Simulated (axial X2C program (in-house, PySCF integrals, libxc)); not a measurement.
FeO⁺: relativistic diatomic calculation

FeO⁺, single determinant with Ω = 5/2. Computed at this level: TPSSh, two-component X2C with atomic mean-field Coulomb and Gaunt terms, Fe dyall-cv3z, O dyall-av3z (cores contracted) (axial X2C program (in-house, PySCF integrals, libxc)).

Input:
```
{"zs": [26, 8], "q": 1, "bas": ["dyall-cv3z", "dyall-av3z"], "levels": ["PBE0", "HF", "TPSSh"], "cc": true, "r0": 1.66, "thr": -2.0, "nmax": 90, "npts": 10, "nst": 2, "ntry": 6}
```

The line is the task of a batch: nuclear charges, charge, bases, the levels to run, a first guess of the distance and further settings. This report covers TPSSh with spin-orbit coupling. The log is that of the reference distance 1.614 Å.

The run was one of a batch that the task file lists, launched with:
```bash
python <driver script> task.json out
```

The program's output:
```
two-component X2C + atomic mean field  TPSSh
basis functions 162  fitting functions 881  grid points 5074
iter        total energy     max residual
   1      -1347.325006936     4.15e-02
   2      -1347.326394338     6.38e-03
   3      -1347.326516084     3.16e-03
   4      -1347.326548306     2.51e-03
   5      -1347.326577917     8.11e-04
   6      -1347.326583599     3.49e-04
   7      -1347.326584552     7.28e-05
   8      -1347.326584609     3.05e-05
   9      -1347.326584623     1.02e-05
  10      -1347.326584625     1.34e-06
converged
one-electron -1985.09425281  Coulomb 634.47656140  exact exchange -6.27707746  xc functional -58.27737221  nuclear repulsion 68.19631962  atomic mean-field constant -0.35076316
```

The points of the curve:

```tsv
R (Å)	E (hartree)	dipole (D; origin at the first atom, positive when the second is positive)	highest filled (eV)	lowest empty (eV)
1.517	−1347.317727	−2.71	−14.62	−12.22
1.566	−1347.324275	−2.82	−14.68	−12.08
1.614	−1347.326585	−2.89	−14.72	−11.95
1.671	−1347.325340	−2.93	−14.74	−11.78
1.727	−1347.321097	−2.93	−14.68	−11.61
```

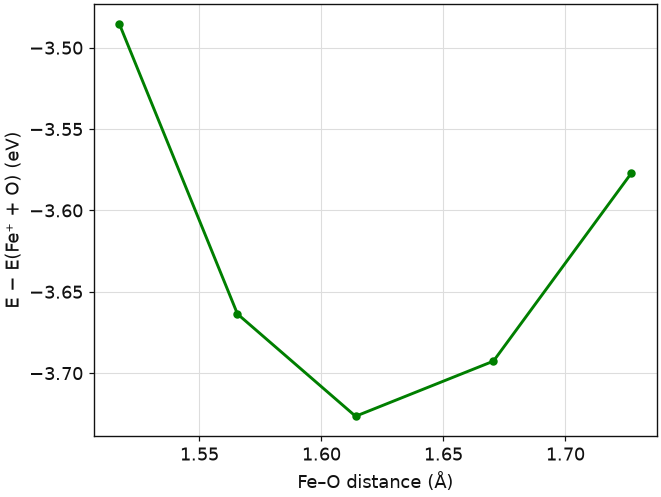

*Energy at 5 bond lengths, for one set of occupations held fixed; the line joins the points.*

A polynomial of degree 3 through 5 points gives rₑ = 1.623 Å, ωₑ = 868.1 cm⁻¹ and Bₑ = 0.5145 cm⁻¹. The minimum lies 3.73 eV below Fe⁺ + O, each computed as one determinant at the same level.

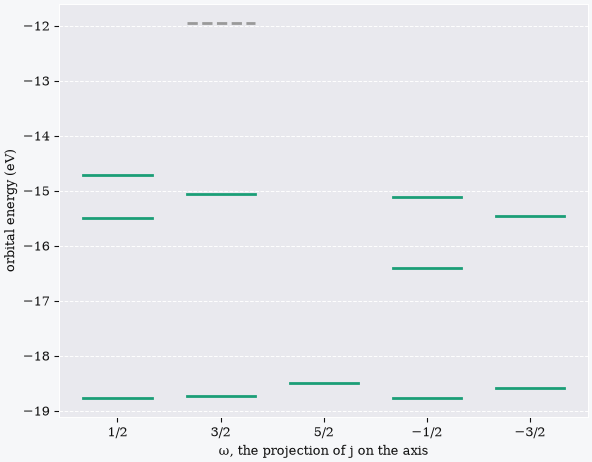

*Orbital energies near the frontier at 1.61 Å, filled (solid) and empty (dashed).*

The highest filled spinor (1/2; 49 % O p, 26 % Fe d) lies at −14.72 eV, the lowest empty one (3/2; 99 % Fe d) at −11.95 eV.

Key numbers:

- outcome: converged
- bond length rₑ: 1.623 Å
- ωₑ: 868.1 cm⁻¹
- energy at the minimum: −1347.32664 hartree
- depth below the fragments: 3.73 eV
- hardware: 1 thread of Intel Xeon @ 2.60GHz (Ice Lake), 24 GiB of memory available, shared host
- wall time: 8 s
- peak memory: 0.8 GiB

Remarks:

Caveats: 5 of the 10 points asked for were kept.
